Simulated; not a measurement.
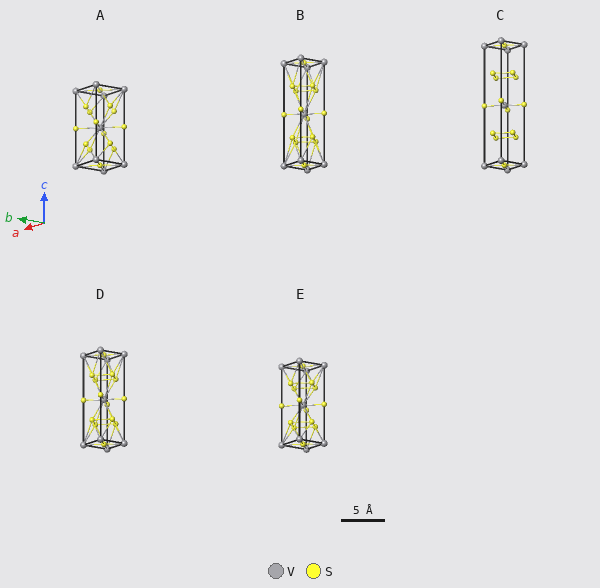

5 geometries from one relaxation of crystalline VS3 (built on the TiAl3 (D0_22)_139 type) (coarse preliminary run), in shuffled order. Style: ball-and-stick. Shown: the conventional cell (2 times the calculation's cell), from a free direction. Lengths and directions refer to the drawn axes.

Case: TiAl3 (D0_22) type (I4/mmm, No. 139).

Computed with an electronic-structure code, DFT PBE, scalar-relativistic, plane waves, PAW. Settings: plane-wave cutoff 420 eV; k-point mesh 6 × 6 × 6; occupations gaussian; smearing width 0.1 eV; collinear spin; cell and atoms relaxed; force threshold 0.04 eV/Å; at most 70 steps.

Question: Put them in the order of the run, from the start to the converged end.

Answer: A, E, D, B, C. They are steps 0, 4, 7, 14, 23, at +1.985 eV per cell of the calculation, +0.984 eV per cell of the calculation, +0.339 eV per cell of the calculation, +71.5 meV per cell of the calculation relative to the last. After 19 accepted moves (23 points after the start) the energy has fallen by 1.985 eV per cell of the calculation. All forces vanish by symmetry, so only the cell relaxes. Pressure: −12.57 GPa at the start and 0.02 GPa at the end. The line search rejected the trial step at point 9 of the run. The SCF was repeated 3 times at an unchanged geometry on a basis and grid sized afresh for the cell, which shifted the energy by 75.0 meV per cell of the calculation at most. No atom moves by more than 0.005 Å relative to the cell. The volume changes by +7.4 %, with a = b 4.089 → 3.357 Å (−17.9 %), c 9.134 → 14.557 Å (+59.4 %). Among the contacts that change: S–V 3.065 → 4.008 Å, S–S 2.891 → 2.373 Å, S–V 2.891 → 2.373 Å. New bonds form: S–S (2.89 → 2.37 Å). Bonds break: S–V (3.06 → 4.01 Å). The space group stays I4/mmm (No. 139).

Cost: the PBE cell relaxation behind this (4 atoms in its input) took 5.6 min on one thread of Arm Neoverse N1, with a peak memory of 0.54 GiB. The command was `dft run input.yaml --threads 1 --pin off --max-ram 2560MiB --backend cpu --events-out ev --progress --plain --runs-dir out`. The host was shared, so the time is rough. The program was a development build.
